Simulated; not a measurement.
## The stack of Ta2CS2 MXene under 2H-WSSe, shifted by two thirds of the diagonal under a gate

Aim: charge, voltage and capacitance of the stack of Ta2CS2 MXene under 2H-WSSe, shifted by two thirds of the diagonal in a field-effect set-up.

Method: plane-wave DFT, LDA, built-in PAW.

## Step 1: Set-up

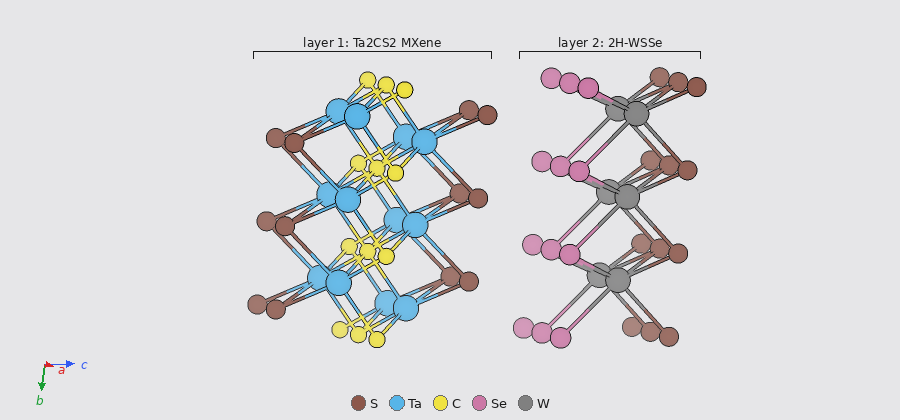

The starting structure, seen from the side, with the c axis across the page (sulfur brown, tantalum blue, carbon yellow, selenium pink, tungsten grey). 2×3×1 cells are drawn. Bonds to atoms that aren't drawn are left out. Some periodic images of atoms are drawn too.

The cell holds 8 atoms: 3 S, 2 Ta, 1 C, 1 Se and 1 W. Its edges and angles: a = 3.238 Å, b = 3.238 Å, c = 56.571 Å, α = 90.0°, β = 90.0°, γ = 120.0°. Regions: layer 1: Ta2CS2 MXene, 5 atoms (2 S, 2 Ta and 1 C); layer 2: 2H-WSSe, 3 atoms (1 Se, 1 W and 1 S). Vacuum lies along c.

Coordinates:

```cif
data_structure
_symmetry_space_group_name_H-M 'P 1'
_symmetry_Int_Tables_number 1
_cell_length_a 3.2380
_cell_length_b 3.2380
_cell_length_c 56.5712
_cell_angle_alpha 90.000
_cell_angle_beta 90.000
_cell_angle_gamma 120.000
_cell_volume 513.68
loop_
_atom_site_label
_atom_site_type_symbol
_atom_site_fract_x
_atom_site_fract_y
_atom_site_fract_z
_atom_site_occupancy
S1 S 0.33333 0.66667 0.38712 1
Ta2 Ta 0.66667 0.33333 0.41868 1
C3 C 0.00000 0.00000 0.44118 1
Ta4 Ta 0.33333 0.66667 0.46368 1
S5 S 0.66667 0.33333 0.49524 1
Se6 Se 0.00000 0.00000 0.54916 1
W7 W 0.66667 0.33333 0.58293 1
S8 S 0.00000 0.00000 0.61288 1
```

## Step 2: Relaxing the slab

The starting cell is a guess, so the in-plane lattice and the atoms are relaxed first, with the slab cut off from its images along the normal.

input.yaml

```yaml
crystal:
  lattice:
    - [3.23804, 0.0, 0.0]
    - [-1.61902, 2.8042248985, 0.0]
    - [0.0, 0.0, 56.5712108869]
  atoms:
    - { symbol: S, position: [0.3333333333, 0.6666666667, 0.3871227018] }
    - { symbol: Ta, position: [0.6666666667, 0.3333333333, 0.4186806937] }
    - { symbol: C, position: [0.0, 0.0, 0.4411819837] }
    - { symbol: Ta, position: [0.3333333333, 0.6666666667, 0.4636832736] }
    - { symbol: S, position: [0.6666666667, 0.3333333333, 0.4952412656] }
    - { symbol: Se, position: [0.0, 0.0, 0.5491556145] }
    - { symbol: W, position: [0.6666666667, 0.3333333333, 0.5829310968] }
    - { symbol: S, position: [0.0, 0.0, 0.6128772982] }
  periodic: [true, true, false]
kpoints:
  mp_grid: { grid: [12, 12, 1] }
hamiltonian:
  xc: lda
scf:
  occupations: { method: fermi_dirac, width: 0.05 }
  convergence: { dr2_threshold: 1.0e-09 }
relax:
  f_tol: 0.004
  max_steps: 90
  cell: {}
output:
  write_potential: true
  write_density: true
  volumetric_format: npy
```

The run is started by

```console
$ dft run input.yaml --threads 4 --pin off --max-ram 12288MiB --backend cpu --events-out ev --progress --plain --runs-dir out
```

Numbers of over 12 decimals in the logs are rounded to 6 here.

Log:

```text
Warning: relax.cell: scf.convergence.dr2_threshold = 1e-9 eV is looser than the 1.54282879719e-10 eV advised for a relaxation that steers and ends on the stress (1e-10 eV for each atom of the cell: 8, times the square of relax.cell.stress_2d_tol = 0.05 N/m over 22.8 Å (the atoms' height at the walk's start and 5 Å past either face), 2.196e-2 GPa, over a crystal's default 0.05). What an SCF threshold leaves in a stress goes as its square root, and in the free energy as the threshold itself, and one threshold admits the most on a small cell: [figures from the program's tests cut] Set scf.convergence.dr2_threshold to 1.54282879719e-10 eV or tighter. [rest of the remark cut]
Engine: dft, aarch64-unknown-linux-gnu
Pseudopotentials: kind: paw
Pseudopotential: S, paw, valence charge 6, recommended cutoff 420 eV (normal), S.paw
Pseudopotential: Ta, paw, valence charge 13, recommended cutoff 420 eV (normal), Ta.paw
Pseudopotential: C, paw, valence charge 4, recommended cutoff 420 eV (normal), C.paw
Pseudopotential: Se, paw, valence charge 16, recommended cutoff 420 eV (normal), Se.paw
Pseudopotential: W, paw, valence charge 14, recommended cutoff 420 eV (normal), W.paw
Functional definition: SPW92
  exchange = slater_x
  correlation = pw_c
Crystal: 8 atoms, lattice volume = 513.677 Å³
Basis set: ecut = 420 eV, 10233 PW (Γ)
Bands: 47, of which v1, the nominal top of the filled ones, is band 39 counted from 1 (38 counted from 0)
Symmetry: 6 space group operations
Space group: P3m1 (ITA 156), of the structure as read, at distance tolerance 8.0e-5 Å
k-points: 19 of 144 (time reversal used)
Non-local potential: S, projectors of the file, l = 0: 2, l = 1: 2, l = 2: 2
Non-local potential: Ta, projectors of the file, l = 0: 3, l = 1: 2, l = 2: 2, l = 3: 1
Non-local potential: C, projectors of the file, l = 0: 2, l = 1: 2, l = 2: 1
Non-local potential: Se, projectors of the file, l = 0: 2, l = 1: 2, l = 2: 3, l = 3: 1
Non-local potential: W, projectors of the file, l = 0: 3, l = 1: 2, l = 2: 2, l = 3: 1
PAW form: soft (Blöchl's): semilocal exchange-correlation on the pseudo side does not see the compensation charge
PAW frozen core: S, regenerated for the run's functional, and the local potential with it (the file was generated under x = pbe(κ = 0.804, μ = 0.219515), c = pbe(β = 0.066725))
PAW frozen core: Ta, regenerated for the run's functional, and the local potential with it (the file was generated under x = pbe(κ = 0.804, μ = 0.219515), c = pbe(β = 0.066725))
PAW frozen core: C, regenerated for the run's functional, and the local potential with it (the file was generated under x = pbe(κ = 0.804, μ = 0.219515), c = pbe(β = 0.066725))
PAW frozen core: Se, regenerated for the run's functional, and the local potential with it (the file was generated under x = pbe(κ = 0.804, μ = 0.219515), c = pbe(β = 0.066725))
PAW frozen core: W, regenerated for the run's functional, and the local potential with it (the file was generated under x = pbe(κ = 0.804, μ = 0.219515), c = pbe(β = 0.066725))
PAW one-centre angular grid: S, 110 points (default); XC on 64 Gauss nodes
PAW one-centre angular grid: Ta, 590 points (default); XC on 64 Gauss nodes
PAW one-centre angular grid: C, 110 points (default); XC on 64 Gauss nodes
PAW one-centre angular grid: Se, 590 points (default); XC on 64 Gauss nodes
PAW one-centre angular grid: W, 590 points (default); XC on 64 Gauss nodes
Initial density: superposition of atomic densities (neutral atoms: chi_scale 0, normalization atom), corrected by the library's trained network
Initial wavefunctions: pseudopotential atomic-orbital guess
Functional: x = slater, c = lda
SCF iter   1: F=—  HF=-37735.788132 eV  |F-HF|=—  |Δ(HF+E_count)|=         —  Δρ=5.24e-3  dr2=5.74e-1  ethr=1.77e-3  ⟨swp⟩=12.8  Hψ=5603  notcnv=0  defer=1
preconditioner: auto → LDOS  [metal: Δε(μ)=0.057 eV  Ē_g=7.467 eV  σ=0.050 eV  W_gap=0.27  n_scr=34 (ndim 8)  ℏωp=10.9 eV  f_vac=0.711  D(μ)=1.88/eV (n_scr^D=14)  β→1.0]
SCF iter   2: F=—  HF=-37736.293266 eV  |F-HF|=—  |Δ(HF+E_count)|=   5.05e-1  Δρ=1.15e-2  dr2=5.08e0  ethr=7.36e-4  ⟨swp⟩=5.4  Hψ=2141  notcnv=0  defer=24  recentre
SCF iter   3: F=—  HF=-37735.743798 eV  |F-HF|=—  |Δ(HF+E_count)|=   5.49e-1  Δρ=2.66e-3  dr2=1.96e-1  ethr=7.36e-4  ⟨swp⟩=5.4  Hψ=2140  notcnv=0  defer=22
SCF iter   4: F=—  HF=-37735.728064 eV  |F-HF|=—  |Δ(HF+E_count)|=   1.57e-2  Δρ=1.27e-3  dr2=1.14e-1  ethr=2.52e-4  ⟨swp⟩=3.9  Hψ=1801  notcnv=0  defer=27
SCF iter   5: F=—  HF=-37735.721532 eV  |F-HF|=—  |Δ(HF+E_count)|=   6.53e-3  Δρ=5.38e-4  dr2=2.92e-2  ethr=1.46e-4  ⟨swp⟩=3.4  Hψ=1532  notcnv=0  defer=28
SCF iter   6: F=—  HF=-37735.720518 eV  |F-HF|=—  |Δ(HF+E_count)|=   1.01e-3  Δρ=2.22e-4  dr2=7.41e-4  ethr=3.74e-5  ⟨swp⟩=2.2  Hψ=1083  notcnv=0  defer=29
SCF iter   7: F=—  HF=-37735.720630 eV  |F-HF|=—  |Δ(HF+E_count)|=   1.12e-4  Δρ=1.40e-4  dr2=2.56e-4  ethr=9.50e-7  ⟨swp⟩=3.2  Hψ=1819  notcnv=0  defer=29
SCF iter   8: F=—  HF=-37735.720637 eV  |F-HF|=—  |Δ(HF+E_count)|=   6.77e-6  Δρ=4.33e-5  dr2=5.65e-5  ethr=3.28e-7  ⟨swp⟩=3.1  Hψ=1427  notcnv=0  defer=29
SCF iter   9: F=—  HF=-37735.720632 eV  |F-HF|=—  |Δ(HF+E_count)|=   4.88e-6  Δρ=2.11e-5  dr2=7.69e-6  ethr=7.25e-8  ⟨swp⟩=2.2  Hψ=1354  notcnv=0  defer=29
SCF iter  10: F=—  HF=-37735.720627 eV  |F-HF|=—  |Δ(HF+E_count)|=   4.99e-6  Δρ=5.62e-6  dr2=3.72e-6  ethr=9.85e-9  ⟨swp⟩=3.3  Hψ=1709  notcnv=0  defer=29
SCF iter  11: F=—  HF=-37735.720663 eV  |F-HF|=—  |Δ(HF+E_count)|=   3.56e-5  Δρ=1.92e-6  dr2=2.76e-8  ethr=4.77e-9  ⟨swp⟩=1.5  Hψ=994  notcnv=0  defer=29
SCF iter  12: F=—  HF=-37735.720663 eV  |F-HF|=—  |Δ(HF+E_count)|=   5.17e-8  Δρ=1.05e-6  dr2=1.66e-8  ethr=3.53e-11  ⟨swp⟩=3.7  Hψ=2226  notcnv=0  defer=29
SCF iter  13: F=—  HF=-37735.720663 eV  |F-HF|=—  |Δ(HF+E_count)|=   2.65e-9  Δρ=1.00e-6  dr2=3.77e-8  ethr=2.13e-11  ⟨swp⟩=3.2  Hψ=1723  notcnv=0  defer=29
SCF iter  14: F=—  HF=-37735.720663 eV  |F-HF|=—  |Δ(HF+E_count)|=   3.42e-9  Δρ=4.01e-7  dr2=4.64e-9  ethr=2.13e-11  ⟨swp⟩=2.8  Hψ=1347  notcnv=0  defer=29
SCF iter  15: F=-37735.720663 eV  HF=-37735.720663 eV  |F-HF|=5.75e-10  |Δ(HF+E_count)|=  3.20e-10  Δρ=1.42e-7  dr2=3.11e-10  ethr=1.28e-12  ⟨swp⟩=11.6  Hψ=7795  notcnv=0
SCF 1 converged in 15 iterations: F = -37735.720663 eV  dr2 = 3.11e-10
  greatest PAW one-centre occupation: 1.000 electrons in one spin orbital (limit 2), on the Ta atom at site 3 (counted from 0), in its partial waves of l = 0
[...]
relax step   5: F+E_penalty+E_count = -37737.16873837 eV  Δ(F+E_penalty+E_count) = -4.446e-3 eV  max|allowed force component| = 1.215e-1 eV/Å  Δτ_max = 0.1976 Å  P = +0.274 N/m  Ω = 504.852 Å³  energy of the carried Pulay correction = +1.093e-3 eV  fix = [c, alpha, beta]  reactions: c +0.000 N/m  (14 SCF iters, accepted)
relax step   6: F+E_penalty+E_count = -37737.17265522 eV  Δ(F+E_penalty+E_count) = -3.917e-3 eV  max|allowed force component| = 1.989e-2 eV/Å  Δτ_max = 0.0950 Å  P = -0.085 N/m  Ω = 505.928 Å³  energy of the carried Pulay correction = +9.586e-4 eV  fix = [c, alpha, beta]  reactions: c -0.000 N/m  (12 SCF iters, accepted)
relax step   7: F+E_penalty+E_count = -37737.17309558 eV  Δ(F+E_penalty+E_count) = -4.404e-4 eV  max|allowed force component| = 8.566e-3 eV/Å  Δτ_max = 0.0223 Å  P = +0.011 N/m  Ω = 505.879 Å³  energy of the carried Pulay correction = +9.648e-4 eV  fix = [c, alpha, beta]  reactions: c +0.000 N/m  (10 SCF iters, accepted)
relax step   8: F+E_penalty+E_count = -37737.17311008 eV  Δ(F+E_penalty+E_count) = -1.450e-5 eV  max|allowed force component| = 5.635e-3 eV/Å  Δτ_max = 0.0060 Å  P = -0.001 N/m  Ω = 505.918 Å³  energy of the carried Pulay correction = +9.599e-4 eV  fix = [c, alpha, beta]  reactions: c -0.000 N/m  (9 SCF iters, accepted)
relax step   9: F+E_penalty+E_count = -37737.17311116 eV  Δ(F+E_penalty+E_count) = -1.077e-6 eV  max|allowed force component| = 4.037e-3 eV/Å  Δτ_max = 0.0004 Å  P = -0.000 N/m  Ω = 505.915 Å³  energy of the carried Pulay correction = +9.603e-4 eV  fix = [c, alpha, beta]  reactions: c -0.000 N/m  (7 SCF iters, accepted)
relax step  10: F+E_penalty+E_count = -37737.17311192 eV  Δ(F+E_penalty+E_count) = -7.604e-7 eV  max|allowed force component| = 2.121e-4 eV/Å  Δτ_max = 0.0002 Å  P = +0.001 N/m  Ω = 505.913 Å³  energy of the carried Pulay correction = +9.605e-4 eV  fix = [c, alpha, beta]  reactions: c +0.000 N/m  (6 SCF iters, accepted)
Initial wavefunctions: pseudopotential atomic-orbital guess (no wavefunctions were taken with the density)
iter 1 solved again at ethr=3.15e-7 eV; its pass at ethr=3.10e-3 eV (dr2=2.46e-4 eV) is discarded
SCF iter   1: F=—  HF=-37737.172115 eV  |F-HF|=—  |Δ(HF+E_count)|=         —  Δρ=1.68e-5  dr2=2.58e-7  ethr=3.15e-7  ⟨swp⟩=6.9  Hψ=10340  notcnv=0
eigensolver tolerance schedule: the retry pair's looser diagonalisation over-reported the residual by 951.07 of it (diagonalisation noise at 0.11 of the residual, at the tolerance the schedule requests for it); recorded, not acted on — ethr = c·dr2/N_el stays at c = 1.0e-1
SCF iter   2: F=—  HF=-37737.172159 eV  |F-HF|=—  |Δ(HF+E_count)|=   4.35e-5  Δρ=3.10e-6  dr2=7.68e-8  ethr=3.31e-10  ⟨swp⟩=5.4  Hψ=3184  notcnv=0
SCF iter   3: F=—  HF=-37737.172159 eV  |F-HF|=—  |Δ(HF+E_count)|=   2.16e-8  Δρ=2.34e-6  dr2=3.34e-7  ethr=9.85e-11  ⟨swp⟩=3.3  Hψ=1973  notcnv=0  recentre
SCF iter   4: F=—  HF=-37737.172159 eV  |F-HF|=—  |Δ(HF+E_count)|=   2.33e-8  Δρ=1.38e-6  dr2=7.16e-8  ethr=9.85e-11  ⟨swp⟩=3.4  Hψ=1717  notcnv=0
SCF iter   5: F=—  HF=-37737.172159 eV  |F-HF|=—  |Δ(HF+E_count)|=   5.76e-9  Δρ=4.43e-7  dr2=4.52e-9  ethr=9.18e-11  ⟨swp⟩=2.7  Hψ=1313  notcnv=0
SCF iter   6: F=-37737.172159 eV  HF=-37737.172159 eV  |F-HF|=9.02e-10  |Δ(HF+E_count)|=  3.42e-10  Δρ=1.01e-7  dr2=8.12e-11  ethr=1.28e-12  ⟨swp⟩=16.0  Hψ=9366  notcnv=0
SCF 11 converged in 6 iterations: F = -37737.172159 eV  dr2 = 8.12e-11
relax step  11: F+E_penalty+E_count = -37737.17215857 eV  Δ(F+E_penalty+E_count) = +9.533e-4 eV  max|allowed force component| = 3.052e-4 eV/Å  Δτ_max = 0.0000 Å  P = -0.006 N/m  Ω = 505.913 Å³  fix = [c, alpha, beta]  reactions: c -0.000 N/m  stress off target by 5.58e-3 N/m on what of the cell is left free  SCF on the basis re-selected at this cell (its energy is not comparable with the rows above)  (6 SCF iters)
basis re-selected at this cell: Δ(F+E_penalty+E_count) = +9.533e-4 eV, ΔP = -0.006 N/m vs the last step (what re-selecting the basis moved, of the pressure what is left beyond the Pulay correction that the steps carried, after the strain that the cell walked since its last selection, with what the two solves' SCF thresholds leave and, on support functions, any second-order correction that the steps lacked; it is no m [...]
WARN: The output density's exchange-correlation potential varies sharply where the density is thin. Do not read a vacuum level from v_tot or v_xc, or from such a field of the output density. On a cell that repeats whose density bears no net charge and no dipole along the vacuum's axis use v_es (v_loc + v_h of the components); under efield.dipole_correction with no amplitude use v_es + v_field, which holds any externa [...]
SCF converged after 6 iterations
Free energy (F): -37737.172159 eV
Harris-Foulkes:  -37737.172159 eV  (|F-HF|=9.02e-10)
Internal energy: -37737.157849 eV  (E = F + TS)
E sigma→0 (E₀):  -37737.165004 eV
Entropy (-TS):   -0.014310 eV (-1.789 meV/atom)
Fermi energy:    -5.700928 eV
--- Per-component energies (eV) ---
  E_band       = -2248.872291
  E_kinetic    = 1724.147790
  E_local      = -608106.454644  (includes V_loc(G=0)·N_el)
  E_nonlocal   = -424.880979
  E_hartree    = 302906.437690
  E_xc         = -1144.785816
  E_vxc        = -1075.779423  (∫ρ·V_xc dr)
  E_paw        = -28233.641406  (= ΣΔE_a)
  E_vpaw       = -178.780737  (= ΣTr[D̂ρ^β])
  E_aug_tail   = -0.000410  (compensation charges beyond the density's cutoff)
  E_ewald      = 295538.479182
  E_core_change = 3.540746  (= ΣΔE_core)
  E_smearing   = -0.014310  (= −TS)
  E_closure    = -0.000000  (closes the sum)
  Σ components = -37737.172159   (vs F -37737.172159, Δ=0.00e0)
--- Forces (eV/Å), atoms counted from 1 ---
  atom   1  S     -0.00000000     0.00000000     0.00023858
  atom   2  Ta    -0.00000000     0.00000000    -0.00011883
  atom   3  C     -0.00000000     0.00000000     0.00019878
  atom   4  Ta     0.00000000    -0.00000000     0.00043618
  atom   5  S      0.00000000    -0.00000000     0.00013857
  atom   6  Se    -0.00000000     0.00000000     0.00017654
  atom   7  W      0.00000000    -0.00000000     0.00015218
  atom   8  S      0.00000000     0.00000000     0.00026913
  max |Σ_I F_I| component: 1.49e-3 eV/Å
--- 2D stress c σ (N/m, compression-positive) ---
       -0.005580       0.000000      -0.000000
       -0.000000      -0.005580       0.000000
       -0.000000       0.000000      -0.000000
  P = ½ c Tr σ = -0.0056 N/m
--- Band table (eV; the first three rows and the last of 19) ---
  k-point 0: bands = [... 35 lower, -6.4535, -6.4535, -6.0485, -5.8437, -5.8437, -5.6148, -3.8548, -3.8548, ... 4 higher]
  k-point 1: bands = [... 35 lower, -6.9189, -6.9155, -6.2480, -5.9323, -5.4739, -5.2246, -3.8823, -3.6665, ... 4 higher]
  k-point 2: bands = [... 35 lower, -7.3079, -7.0674, -6.7470, -6.2335, -5.1620, -4.8529, -3.8338, -3.5203, ... 4 higher]
  k-point 18: bands = [... 35 lower, -8.8789, -8.2208, -5.9358, -4.8156, -4.8106, -4.7739, -4.1726, -2.8426, ... 4 higher]
  the weakly bound empty levels are not read free of the cell's end (no_gap_told)
--- Relaxed structure (10 steps of the walk, 10 accepted, 1 SCFs on fresh bases) ---
  F+E_penalty+E_count = -37737.17215857 eV   max|allowed force component| = 3.052e-4 eV/Å   (the final SCF, on the basis selected at the relaxed cell)
  cell:  # Å, volume = 505.9132 Å³
    - [3.213475, 0, 0]
    - [-1.606738, 2.782951, 0]
    - [0, 0, 56.5712108869]
  atoms:
    - { symbol: S, position: [0.333333, 0.666667, 0.395977] }
    - { symbol: Ta, position: [0.666667, 0.333333, 0.424619] }
    - { symbol: C, position: [-1.1796825671081512e-17, -1.8503717076813695e-17, 0.445340] }
    - { symbol: Ta, position: [0.333333, 0.666667, 0.466147] }
    - { symbol: S, position: [0.666667, 0.333333, 0.494781] }
    - { symbol: Se, position: [-3.1147545228963164e-17, -1.8503717076816702e-17, 0.545832] }
    - { symbol: W, position: [0.666667, 0.333333, 0.575690] }
    - { symbol: S, position: [-4.9419939540478134e-17, -1.8503717076816702e-17, 0.602488] }
```

Run time: 3.3 min. Hardware: 4 threads of Arm Neoverse V1, shared host; peak memory 1.1 GiB; 13 min of CPU time.

The steps of the relaxation:

| step | energy less that of the first step (eV) | largest force component (eV/Å) | volume (Å³) |
| --- | --- | --- | --- |
| 1 | 0.0000 | 2.9758 | 513.68 |
| 2 | -1.2835 | 0.8509 | 504.12 |
| 3 | -1.3840 | 0.5921 | 510.25 |
| 4 | -1.4436 | 0.0667 | 503.76 |
| 5 | -1.4481 | 0.1215 | 504.85 |
| 6 | -1.4520 | 0.0199 | 505.93 |
| 7 | -1.4524 | 0.0086 | 505.88 |
| 8 | -1.4524 | 0.0056 | 505.92 |
| 9 | -1.4524 | 0.0040 | 505.91 |
| 10 | -1.4524 | 0.0002 | 505.91 |
| 11* | -1.4515 | 0.0003 | 505.91 |

Relaxation steps marked * repeat the geometry before them on a plane-wave basis chosen anew for their cell, so energy and pressure can jump there.

The run keeps the 6 symmetry operations that it works with, so distortions that break them were not tested.

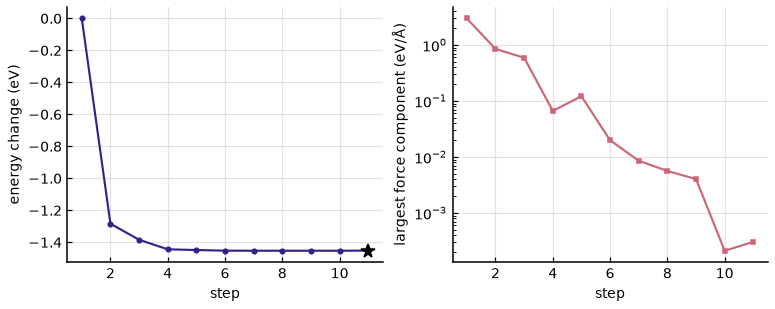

Energy and largest force along the relaxation. Stars mark steps on a basis chosen anew.

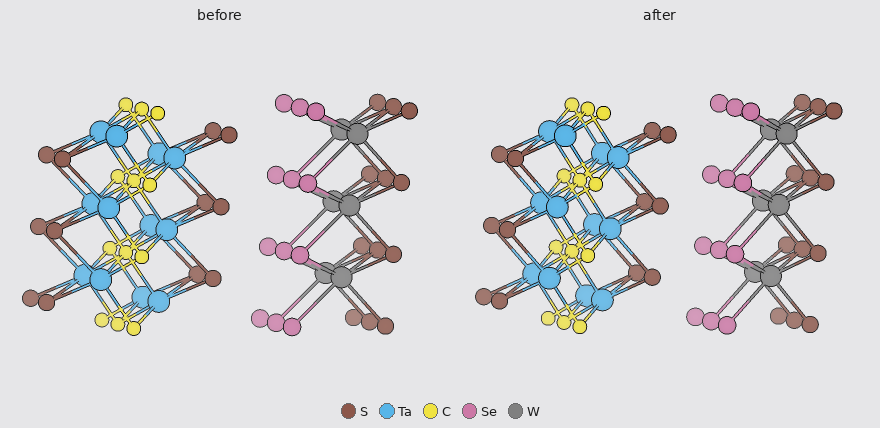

The structure before and after the relaxation, drawn at the same scale. Bonds to atoms that aren't drawn are left out.

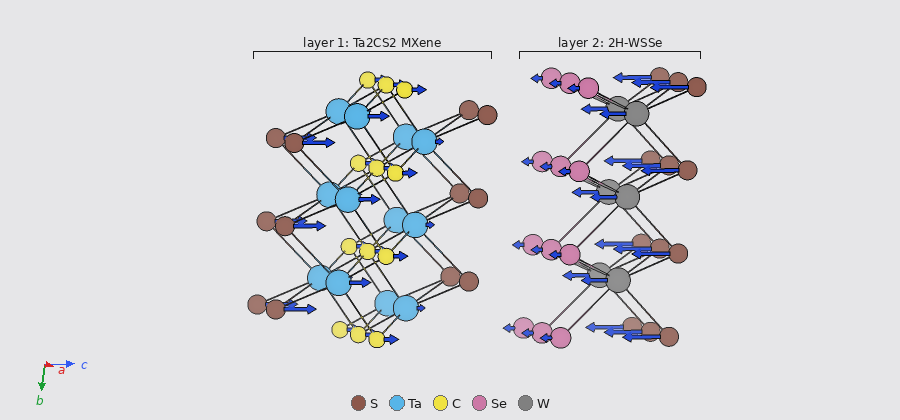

Displacements in the relaxation, exaggerated, measured against the changing cell; the longest in the cell stands for 0.59 Å. Bonds to atoms that aren't drawn are left out. 2×3×1 cells are drawn. Some periodic images of atoms are drawn too.

| cell as run | before | after | change |
| --- | --- | --- | --- |
| a (Å) | 3.238 | 3.213 | -0.8 % |
| b (Å) | 3.238 | 3.213 | -0.8 % |

The atoms that moved most (Å, along periodic axes as changes of fractional coordinates times the final cell, across vacuum about the mean position):

| atom | dx | dy | dz | length |
| --- | --- | --- | --- | --- |
| S8 | 0.000 | 0.000 | -0.588 | 0.588 |
| S1 | 0.000 | 0.000 | 0.501 | 0.501 |
| W7 | 0.000 | 0.000 | -0.410 | 0.410 |
| Ta2 | 0.000 | 0.000 | 0.336 | 0.336 |
| C3 | 0.000 | 0.000 | 0.235 | 0.235 |
| Se6 | 0.000 | 0.000 | -0.188 | 0.188 |
| Ta4 | 0.000 | 0.000 | 0.139 | 0.139 |
| S5 | 0.000 | 0.000 | -0.026 | 0.026 |

This step gave:

```
energy at zero smearing : -37737.1650 eV
```

The lattice constant a goes from 3.238 to 3.213 Å.

[end of part 1 of 4]

[Logs are printed without paths, hosts, clocks, repeated set-up lines and the standing remarks that a program may print on its own settings, such as how far it seeks lower states.]

[Hosts, paths, dates, database ids (printed as entryN), source tags and the programs' standing remarks are cut or masked in the printed files.]

[Maps of the electrostatic potential energy from the program leave out the sawtooth potential of an applied field or a dipole correction, so their vacuum need not be flat; planar profiles and work functions include it.]
